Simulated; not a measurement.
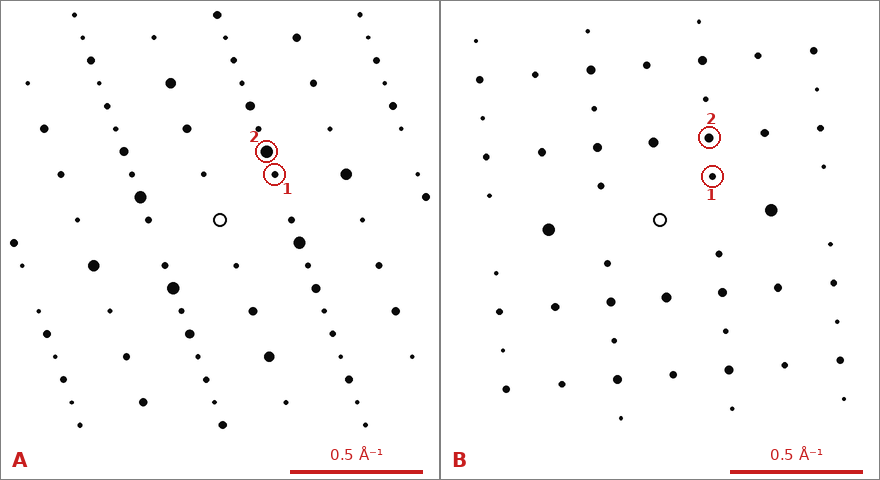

Kinematic electron diffraction patterns (200 kV, B = 0.5 Å², same scale) along [100] of the run's own cell, for the start and the end of one relaxation of SiSb2 with the program, DFT r2SCAN, scalar-relativistic, plane waves, PAW. k mesh 8×8×6. The start is a generated model structure, and the relaxation ends in the nearest stationary point of its symmetry, not necessarily the ground state. Spot 1 is 0 -1 -1 and spot 2 is 0 -1 -2 in both.

Start structure:

```
Si Sb
1.0
     4.71470    0.00000    0.00000
     0.00000    4.71470    0.00000
     0.00000    0.00000    6.78735
Si Sb
2 4
Direct
  0.00000 0.00000 0.00000
  0.50000 0.50000 0.50000
  0.00000 0.50000 0.20300
  0.00000 0.50000 0.70300
  0.50000 0.00000 0.29700
  0.50000 0.00000 0.79700
```

> Which pattern belongs to the start structure, and which to the relaxed one?

B is the start: its cell gives d(1) = 3.872 Å, d(2) = 2.754 Å and an angle of 19.5°. A is the relaxed structure, with d(1) = 3.694 Å (-4.6 %), d(2) = 3.184 Å (+15.6 %) and 16.0°.

> Name reflections whose intensity changes strongly on relaxation.

0 0 2 goes from 42 to 2.7 % of the strongest spot; 0 2 2 goes from 19 to 1.4 % of the strongest spot; 0 1 2 goes from 27 to 100 % of the strongest spot.

> What did the relaxation do to the structure and the energy?

The volume changed by +11.2 % to 27.96 Å³ an atom; with the mean shift removed, the atoms moved by up to 0.52 Å relative to the cell; the space group stayed P4_2/nmc (No. 137); the free energy fell by 250 meV an atom. Relaxed cell: a = 3.927 Å, b = 3.927 Å, c = 10.877 Å, α = 90.00°, β = 90.00°, γ = 90.00°.

Run time: the r2SCAN cell relaxation behind this (6 atoms in its input) needed 13 min of wall time on one thread of Intel Xeon 6975P-C (Granite Rapids), with a peak memory of 0.99 GiB. The command was `dft run input.yaml --threads 1 --pin off --max-ram 2560MiB --backend cpu --events-out ev --progress --plain --runs-dir out`. The host was shared, and the program was a development build.
